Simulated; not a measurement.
**AlZrH₆O₄F: molecular dynamics (part 1 of 3)**

System: AlZrH₆O₄F.
Method: RKS PBE/def2-SVP.

It belongs to a series of runs on one base structure; here: dynamics from the highest image of the converged band. Figures and captions count atoms from 1; the log counts them from 0 in places.

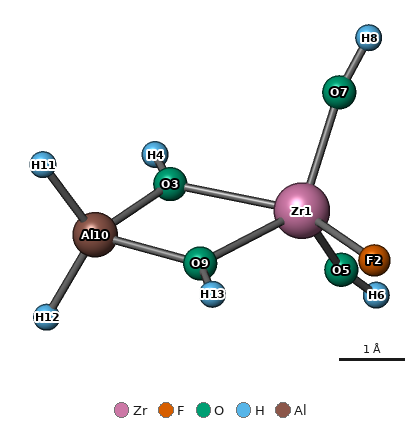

Figure 1. The input geometry (ball-and-stick view, seen at a tilt; atoms are numbered from 1 in the order of the input). Sticks mark near contacts. Bond lengths as drawn: Al–H 1.61 Å, Al–O 1.86 to 1.87 Å, F–Zr 1.94 Å, H–O 0.97 Å and O–Zr 1.93 to 2.21 Å.

**Input**
```yaml
crystal:
  periodic: [false, false, false]
  atoms:
    - { symbol: Zr, position_ang: [-0.245367, 0.259715, 0.423002] }
    - { symbol: F, position_ang: [-1.609012, 0.557339, 1.771751] }
    - { symbol: O, position_ang: [1.886625, 0.382416, -0.141558] }
    - { symbol: H, position_ang: [2.276126, 0.120078, -0.99074] }
    - { symbol: O, position_ang: [-0.915569, 1.285161, -1.064042] }
    - { symbol: H, position_ang: [-1.473234, 1.673798, -1.750699] }
    - { symbol: O, position_ang: [-0.42512, -1.631579, 0.109006] }
    - { symbol: H, position_ang: [-0.69783, -2.553962, 0.020163] }
    - { symbol: O, position_ang: [1.022333, 1.149625, 1.970287] }
    - { symbol: Al, position_ang: [2.764516, 1.168161, 1.303781] }
    - { symbol: H, position_ang: [3.717997, 0.13496, 2.079139] }
    - { symbol: H, position_ang: [3.274314, 2.65355, 0.969826] }
    - { symbol: H, position_ang: [0.67452, 1.43894, 2.829483] }
basis:
  gaussian: { orbitals: def2-SVP }
hamiltonian:
  xc: pbe
md:
  timestep: 0.5
  n_steps: 200
  ensemble: nve
  temperature: 300.0
  initial_velocities: maxwell_boltzmann
  seed: 3372
```

Machine: 4 threads of AMD EPYC (Zen 3), 24 GiB of memory available, shared host.

Command:
```bash
dft run input.yaml --threads 4 --pin off --max-ram 5120MiB --backend cpu --events-out ev --progress --plain --runs-dir out
```

**Log**
```
Engine: dft, x86_64-unknown-linux-gnu
Functional definition: PBE
  parameter kappa = 0.804
  parameter beta = 0.06672455060314922
  exchange = pbe_x(kappa = kappa, mu = beta*pi^2/3)
  correlation = pbe_c(beta = beta)
1539 factors; their error is unknown
mean field evaluation 1: about -18842.5333 eV, gradient 1.1e2 eV
mean field evaluation 2: about -18660.6390 eV, gradient 3.1e2 eV
mean field evaluation 4: about -18863.5088 eV, gradient 3.3e1 eV
mean field evaluation 8: about -18865.4502 eV, gradient 3.2e-1 eV
mean field evaluation 16: about -18865.3984 eV, gradient 3.2e-3 eV
mean field -18865.39842192 eV, -693.2906045792 hartree, gradient 3.7e-5 eV, S^2 0.000000; 0 other end points of the search recorded, 0 dependent functions left out
the calculation of the forces begins
reference -18865.39851306 eV, -693.2906079286 hartree; 36, 36 occupied and 113, 113 virtual orbitals, 1539 factors
md step     0: t =     0.00 fs  T =   300.0 K  F+E_penalty+E_count = -18865.39842192 eV  E_kin = 0.426558 eV  conserved = -18864.97186392 eV  (32 SCF iters)
these checks for a lower state are left out or cut short: starts, cluster_reference, orbital_swaps, neighbouring_geometries, increment
1539 factors; their error is unknown
mean field -18865.39044905 eV, -693.2903115818 hartree, gradient 1.8e-5 eV, S^2 0.000000; 0 other end points of the search recorded, 0 dependent functions left out
the calculation of the forces begins
reference -18865.39054017 eV, -693.2903149302 hartree; 36, 36 occupied and 113, 113 virtual orbitals, 1539 factors
md step     1: t =     0.50 fs  T =   294.5 K  F+E_penalty+E_count = -18865.39044905 eV  E_kin = 0.418805 eV  conserved = -18864.97164365 eV  (32 SCF iters)
[... from here on the SCF iterations and repeated set-up lines of each step are left out, up to the last step ...]
md step     2: t =     1.00 fs  T =   280.4 K  F+E_penalty+E_count = -18865.36968922 eV  E_kin = 0.398628 eV  conserved = -18864.97106119 eV  (31 SCF iters)
md step     3: t =     1.50 fs  T =   263.6 K  F+E_penalty+E_count = -18865.34515413 eV  E_kin = 0.374739 eV  conserved = -18864.97041558 eV  (32 SCF iters)
md step     4: t =     2.00 fs  T =   250.9 K  F+E_penalty+E_count = -18865.32680736 eV  E_kin = 0.356764 eV  conserved = -18864.97004374 eV  (32 SCF iters)
md step     5: t =     2.50 fs  T =   246.4 K  F+E_penalty+E_count = -18865.32042451 eV  E_kin = 0.350303 eV  conserved = -18864.97012165 eV  (32 SCF iters)
md step     6: t =     3.00 fs  T =   249.2 K  F+E_penalty+E_count = -18865.32488622 eV  E_kin = 0.354319 eV  conserved = -18864.97056676 eV  (31 SCF iters)
md step     7: t =     3.50 fs  T =   254.8 K  F+E_penalty+E_count = -18865.33337244 eV  E_kin = 0.362254 eV  conserved = -18864.97111834 eV  (31 SCF iters)
md step     8: t =     4.00 fs  T =   257.3 K  F+E_penalty+E_count = -18865.33730640 eV  E_kin = 0.365795 eV  conserved = -18864.97151110 eV  (30 SCF iters)
md step     9: t =     4.50 fs  T =   252.4 K  F+E_penalty+E_count = -18865.33049541 eV  E_kin = 0.358904 eV  conserved = -18864.97159150 eV  (31 SCF iters)
md step    10: t =     5.00 fs  T =   239.3 K  F+E_penalty+E_count = -18865.31162847 eV  E_kin = 0.340291 eV  conserved = -18864.97133791 eV  (32 SCF iters)
md step    11: t =     5.50 fs  T =   220.7 K  F+E_penalty+E_count = -18865.28467332 eV  E_kin = 0.313829 eV  conserved = -18864.97084447 eV  (32 SCF iters)
md step    12: t =     6.00 fs  T =   201.9 K  F+E_penalty+E_count = -18865.25734227 eV  E_kin = 0.287030 eV  conserved = -18864.97031188 eV  (32 SCF iters)
md step    13: t =     6.50 fs  T =   188.4 K  F+E_penalty+E_count = -18865.23787285 eV  E_kin = 0.267871 eV  conserved = -18864.97000158 eV  (32 SCF iters)
md step    14: t =     7.00 fs  T =   183.5 K  F+E_penalty+E_count = -18865.23098098 eV  E_kin = 0.260875 eV  conserved = -18864.97010559 eV  (31 SCF iters)
md step    15: t =     7.50 fs  T =   185.9 K  F+E_penalty+E_count = -18865.23499132 eV  E_kin = 0.264391 eV  conserved = -18864.97060038 eV  (32 SCF iters)
md step    16: t =     8.00 fs  T =   190.6 K  F+E_penalty+E_count = -18865.24226417 eV  E_kin = 0.271036 eV  conserved = -18864.97122821 eV  (31 SCF iters)
md step    17: t =     8.50 fs  T =   190.9 K  F+E_penalty+E_count = -18865.24313306 eV  E_kin = 0.271485 eV  conserved = -18864.97164767 eV  (32 SCF iters)
md step    18: t =     9.00 fs  T =   182.5 K  F+E_penalty+E_count = -18865.23112057 eV  E_kin = 0.259489 eV  conserved = -18864.97163171 eV  (31 SCF iters)
md step    19: t =     9.50 fs  T =   165.5 K  F+E_penalty+E_count = -18865.20643980 eV  E_kin = 0.235255 eV  conserved = -18864.97118464 eV  (32 SCF iters)
md step    20: t =    10.00 fs  T =   144.5 K  F+E_penalty+E_count = -18865.17593697 eV  E_kin = 0.205398 eV  conserved = -18864.97053919 eV  (32 SCF iters)
md step    21: t =    10.50 fs  T =   126.2 K  F+E_penalty+E_count = -18865.14951769 eV  E_kin = 0.179483 eV  conserved = -18864.97003495 eV  (31 SCF iters)
md step    22: t =    11.00 fs  T =   116.1 K  F+E_penalty+E_count = -18865.13494892 eV  E_kin = 0.165024 eV  conserved = -18864.96992500 eV  (31 SCF iters)
md step    23: t =    11.50 fs  T =   115.2 K  F+E_penalty+E_count = -18865.13398605 eV  E_kin = 0.163758 eV  conserved = -18864.97022812 eV  (30 SCF iters)
md step    24: t =    12.00 fs  T =   120.5 K  F+E_penalty+E_count = -18865.14202297 eV  E_kin = 0.171278 eV  conserved = -18864.97074481 eV  (31 SCF iters)
md step    25: t =    12.50 fs  T =   126.5 K  F+E_penalty+E_count = -18865.15106856 eV  E_kin = 0.179860 eV  conserved = -18864.97120866 eV  (31 SCF iters)
md step    26: t =    13.00 fs  T =   128.3 K  F+E_penalty+E_count = -18865.15385792 eV  E_kin = 0.182430 eV  conserved = -18864.97142803 eV  (32 SCF iters)
md step    27: t =    13.50 fs  T =   123.5 K  F+E_penalty+E_count = -18865.14692122 eV  E_kin = 0.175586 eV  conserved = -18864.97133492 eV  (32 SCF iters)
md step    28: t =    14.00 fs  T =   113.1 K  F+E_penalty+E_count = -18865.13174329 eV  E_kin = 0.160773 eV  conserved = -18864.97096995 eV  (31 SCF iters)
md step    29: t =    14.50 fs  T =   101.0 K  F+E_penalty+E_count = -18865.11411346 eV  E_kin = 0.143643 eV  conserved = -18864.97047032 eV  (31 SCF iters)
md step    30: t =    15.00 fs  T =    92.7 K  F+E_penalty+E_count = -18865.10187075 eV  E_kin = 0.131813 eV  conserved = -18864.97005811 eV  (31 SCF iters)
md step    31: t =    15.50 fs  T =    92.4 K  F+E_penalty+E_count = -18865.10138074 eV  E_kin = 0.131415 eV  conserved = -18864.96996564 eV  (32 SCF iters)
md step    32: t =    16.00 fs  T =   101.1 K  F+E_penalty+E_count = -18865.11399340 eV  E_kin = 0.143702 eV  conserved = -18864.97029140 eV  (32 SCF iters)
md step    33: t =    16.50 fs  T =   115.2 K  F+E_penalty+E_count = -18865.13463356 eV  E_kin = 0.163736 eV  conserved = -18864.97089784 eV  (31 SCF iters)
md step    34: t =    17.00 fs  T =   128.3 K  F+E_penalty+E_count = -18865.15395588 eV  E_kin = 0.182485 eV  conserved = -18864.97147131 eV  (31 SCF iters)
md step    35: t =    17.50 fs  T =   134.6 K  F+E_penalty+E_count = -18865.16313663 eV  E_kin = 0.191427 eV  conserved = -18864.97170948 eV  (31 SCF iters)
md step    36: t =    18.00 fs  T =   131.5 K  F+E_penalty+E_count = -18865.15850837 eV  E_kin = 0.187017 eV  conserved = -18864.97149112 eV  (30 SCF iters)
md step    37: t =    18.50 fs  T =   121.3 K  F+E_penalty+E_count = -18865.14342580 eV  E_kin = 0.172488 eV  conserved = -18864.97093789 eV  (31 SCF iters)
md step    38: t =    19.00 fs  T =   109.8 K  F+E_penalty+E_count = -18865.12639809 eV  E_kin = 0.156050 eV  conserved = -18864.97034806 eV  (31 SCF iters)
md step    39: t =    19.50 fs  T =   103.0 K  F+E_penalty+E_count = -18865.11651200 eV  E_kin = 0.146480 eV  conserved = -18864.97003183 eV  (31 SCF iters)
md step    40: t =    20.00 fs  T =   104.5 K  F+E_penalty+E_count = -18865.11869307 eV  E_kin = 0.148564 eV  conserved = -18864.97012919 eV  (30 SCF iters)
md step    41: t =    20.50 fs  T =   113.2 K  F+E_penalty+E_count = -18865.13152679 eV  E_kin = 0.160984 eV  conserved = -18864.97054314 eV  (31 SCF iters)
md step    42: t =    21.00 fs  T =   124.9 K  F+E_penalty+E_count = -18865.14865060 eV  E_kin = 0.177615 eV  conserved = -18864.97103515 eV  (31 SCF iters)
md step    43: t =    21.50 fs  T =   134.3 K  F+E_penalty+E_count = -18865.16237116 eV  E_kin = 0.190990 eV  conserved = -18864.97138068 eV  (31 SCF iters)
md step    44: t =    22.00 fs  T =   137.7 K  F+E_penalty+E_count = -18865.16719671 eV  E_kin = 0.195738 eV  conserved = -18864.97145919 eV  (30 SCF iters)
md step    45: t =    22.50 fs  T =   134.0 K  F+E_penalty+E_count = -18865.16182661 eV  E_kin = 0.190568 eV  conserved = -18864.97125853 eV  (30 SCF iters)
md step    46: t =    23.00 fs  T =   125.6 K  F+E_penalty+E_count = -18865.14940517 eV  E_kin = 0.178553 eV  conserved = -18864.97085214 eV  (30 SCF iters)
md step    47: t =    23.50 fs  T =   116.7 K  F+E_penalty+E_count = -18865.13631957 eV  E_kin = 0.165926 eV  conserved = -18864.97039387 eV  (31 SCF iters)
md step    48: t =    24.00 fs  T =   112.2 K  F+E_penalty+E_count = -18865.12969172 eV  E_kin = 0.159592 eV  conserved = -18864.97009972 eV  (31 SCF iters)
md step    49: t =    24.50 fs  T =   115.2 K  F+E_penalty+E_count = -18865.13399928 eV  E_kin = 0.163843 eV  conserved = -18864.97015667 eV  (30 SCF iters)
md step    50: t =    25.00 fs  T =   125.0 K  F+E_penalty+E_count = -18865.14828251 eV  E_kin = 0.177699 eV  conserved = -18864.97058366 eV  (31 SCF iters)
md step    51: t =    25.50 fs  T =   137.0 K  F+E_penalty+E_count = -18865.16595072 eV  E_kin = 0.194775 eV  conserved = -18864.97117598 eV  (31 SCF iters)
md step    52: t =    26.00 fs  T =   145.1 K  F+E_penalty+E_count = -18865.17793346 eV  E_kin = 0.206320 eV  conserved = -18864.97161376 eV  (32 SCF iters)
md step    53: t =    26.50 fs  T =   144.8 K  F+E_penalty+E_count = -18865.17754965 eV  E_kin = 0.205895 eV  conserved = -18864.97165483 eV  (31 SCF iters)
md step    54: t =    27.00 fs  T =   135.7 K  F+E_penalty+E_count = -18865.16420404 eV  E_kin = 0.192931 eV  conserved = -18864.97127279 eV  (30 SCF iters)
md step    55: t =    27.50 fs  T =   121.8 K  F+E_penalty+E_count = -18865.14378834 eV  E_kin = 0.173118 eV  conserved = -18864.97067077 eV  (30 SCF iters)
md step    56: t =    28.00 fs  T =   109.3 K  F+E_penalty+E_count = -18865.12556780 eV  E_kin = 0.155399 eV  conserved = -18864.97016897 eV  (30 SCF iters)
md step    57: t =    28.50 fs  T =   103.6 K  F+E_penalty+E_count = -18865.11728372 eV  E_kin = 0.147264 eV  conserved = -18864.97001982 eV  (31 SCF iters)
md step    58: t =    29.00 fs  T =   106.2 K  F+E_penalty+E_count = -18865.12129090 eV  E_kin = 0.151029 eV  conserved = -18864.97026164 eV  (30 SCF iters)
md step    59: t =    29.50 fs  T =   114.8 K  F+E_penalty+E_count = -18865.13391059 eV  E_kin = 0.163187 eV  conserved = -18864.97072342 eV  (30 SCF iters)
md step    60: t =    30.00 fs  T =   124.4 K  F+E_penalty+E_count = -18865.14797471 eV  E_kin = 0.176815 eV  conserved = -18864.97116015 eV  (30 SCF iters)
md step    61: t =    30.50 fs  T =   130.3 K  F+E_penalty+E_count = -18865.15659807 eV  E_kin = 0.185208 eV  conserved = -18864.97139011 eV  (30 SCF iters)
md step    62: t =    31.00 fs  T =   129.9 K  F+E_penalty+E_count = -18865.15609140 eV  E_kin = 0.184747 eV  conserved = -18864.97134434 eV  (32 SCF iters)
md step    63: t =    31.50 fs  T =   123.9 K  F+E_penalty+E_count = -18865.14715005 eV  E_kin = 0.176102 eV  conserved = -18864.97104852 eV  (31 SCF iters)
md step    64: t =    32.00 fs  T =   115.2 K  F+E_penalty+E_count = -18865.13446839 eV  E_kin = 0.163864 eV  conserved = -18864.97060486 eV  (31 SCF iters)
md step    65: t =    32.50 fs  T =   108.9 K  F+E_penalty+E_count = -18865.12504076 eV  E_kin = 0.154849 eV  conserved = -18864.97019161 eV  (31 SCF iters)
md step    66: t =    33.00 fs  T =   109.2 K  F+E_penalty+E_count = -18865.12528147 eV  E_kin = 0.155256 eV  conserved = -18864.97002594 eV  (32 SCF iters)
md step    67: t =    33.50 fs  T =   117.8 K  F+E_penalty+E_count = -18865.13768097 eV  E_kin = 0.167435 eV  conserved = -18864.97024551 eV  (32 SCF iters)
md step    68: t =    34.00 fs  T =   132.2 K  F+E_penalty+E_count = -18865.15879513 eV  E_kin = 0.188012 eV  conserved = -18864.97078281 eV  (32 SCF iters)
md step    69: t =    34.50 fs  T =   147.0 K  F+E_penalty+E_count = -18865.18036074 eV  E_kin = 0.208993 eV  conserved = -18864.97136802 eV  (31 SCF iters)
md step    70: t =    35.00 fs  T =   156.0 K  F+E_penalty+E_count = -18865.19342875 eV  E_kin = 0.221743 eV  conserved = -18864.97168621 eV  (30 SCF iters)
md step    71: t =    35.50 fs  T =   155.8 K  F+E_penalty+E_count = -18865.19316213 eV  E_kin = 0.221595 eV  conserved = -18864.97156693 eV  (30 SCF iters)
md step    72: t =    36.00 fs  T =   147.9 K  F+E_penalty+E_count = -18865.18143933 eV  E_kin = 0.210360 eV  conserved = -18864.97107921 eV  (30 SCF iters)
md step    73: t =    36.50 fs  T =   137.4 K  F+E_penalty+E_count = -18865.16578771 eV  E_kin = 0.195295 eV  conserved = -18864.97049269 eV  (31 SCF iters)
md step    74: t =    37.00 fs  T =   130.2 K  F+E_penalty+E_count = -18865.15525055 eV  E_kin = 0.185127 eV  conserved = -18864.97012396 eV  (31 SCF iters)
md step    75: t =    37.50 fs  T =   130.4 K  F+E_penalty+E_count = -18865.15554882 eV  E_kin = 0.185400 eV  conserved = -18864.97014870 eV  (31 SCF iters)
md step    76: t =    38.00 fs  T =   137.8 K  F+E_penalty+E_count = -18865.16637393 eV  E_kin = 0.195866 eV  conserved = -18864.97050755 eV  (31 SCF iters)
md step    77: t =    38.50 fs  T =   148.6 K  F+E_penalty+E_count = -18865.18221484 eV  E_kin = 0.211237 eV  conserved = -18864.97097814 eV  (30 SCF iters)
md step    78: t =    39.00 fs  T =   157.8 K  F+E_penalty+E_count = -18865.19570831 eV  E_kin = 0.224376 eV  conserved = -18864.97133199 eV  (31 SCF iters)
md step    79: t =    39.50 fs  T =   161.6 K  F+E_penalty+E_count = -18865.20120397 eV  E_kin = 0.229764 eV  conserved = -18864.97144007 eV  (30 SCF iters)
md step    80: t =    40.00 fs  T =   158.7 K  F+E_penalty+E_count = -18865.19688314 eV  E_kin = 0.225599 eV  conserved = -18864.97128403 eV  (31 SCF iters)
md step    81: t =    40.50 fs  T =   150.7 K  F+E_penalty+E_count = -18865.18514544 eV  E_kin = 0.214223 eV  conserved = -18864.97092278 eV  (31 SCF iters)
md step    82: t =    41.00 fs  T =   141.5 K  F+E_penalty+E_count = -18865.17165949 eV  E_kin = 0.201178 eV  conserved = -18864.97048109 eV  (30 SCF iters)
md step    83: t =    41.50 fs  T =   135.8 K  F+E_penalty+E_count = -18865.16329278 eV  E_kin = 0.193144 eV  conserved = -18864.97014928 eV  (33 SCF iters)
md step    84: t =    42.00 fs  T =   137.1 K  F+E_penalty+E_count = -18865.16509823 eV  E_kin = 0.194976 eV  conserved = -18864.97012253 eV  (32 SCF iters)
md step    85: t =    42.50 fs  T =   145.5 K  F+E_penalty+E_count = -18865.17737470 eV  E_kin = 0.206905 eV  conserved = -18864.97046929 eV  (32 SCF iters)
md step    86: t =    43.00 fs  T =   157.3 K  F+E_penalty+E_count = -18865.19473467 eV  E_kin = 0.223696 eV  conserved = -18864.97103861 eV  (31 SCF iters)
md step    87: t =    43.50 fs  T =   166.6 K  F+E_penalty+E_count = -18865.20846538 eV  E_kin = 0.236942 eV  conserved = -18864.97152334 eV  (32 SCF iters)
md step    88: t =    44.00 fs  T =   168.5 K  F+E_penalty+E_count = -18865.21119746 eV  E_kin = 0.239550 eV  conserved = -18864.97164724 eV  (32 SCF iters)
md step    89: t =    44.50 fs  T =   161.6 K  F+E_penalty+E_count = -18865.20108618 eV  E_kin = 0.229751 eV  conserved = -18864.97133482 eV  (32 SCF iters)
```

Run time: the PBE/def2-SVP dynamics run behind this (13 atoms in its input) needed 6.2 min on 4 threads of AMD EPYC 7B13 (Zen 3). The machine was shared, and the program was a development build.
